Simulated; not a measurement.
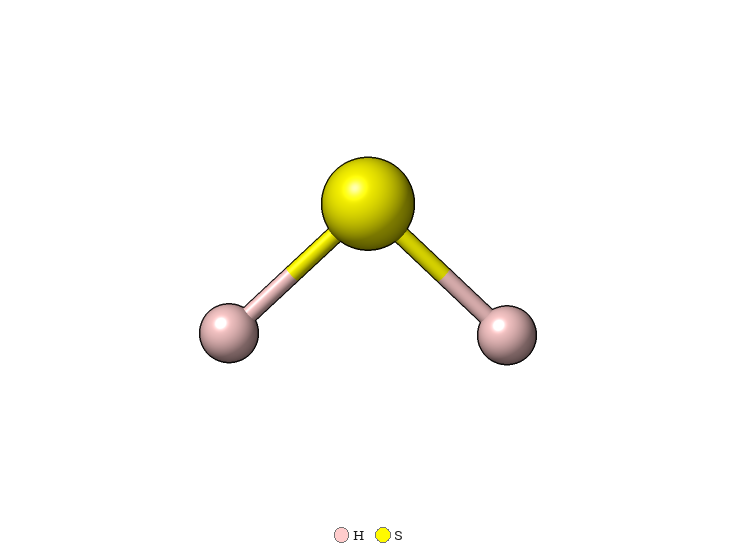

Sticks follow a distance rule. Harmonic vibrations computed with RKS PBE0-D4/def2-TZVP at a stationary point of the same level.

**Is this a minimum or a saddle point?**

A minimum: no imaginary frequency, and the lowest mode lies at 1209 cm⁻¹.

**List the wavenumbers.**

3 modes: 1209, 2724, 2740 cm⁻¹.

Time and hardware: the PBE0-D4/def2-TZVP vibrational analysis behind this (3 atoms in its input) took 1.1 s on 4 threads of Arm Neoverse V2. The host was shared, so the time is rough. The program was a development build.
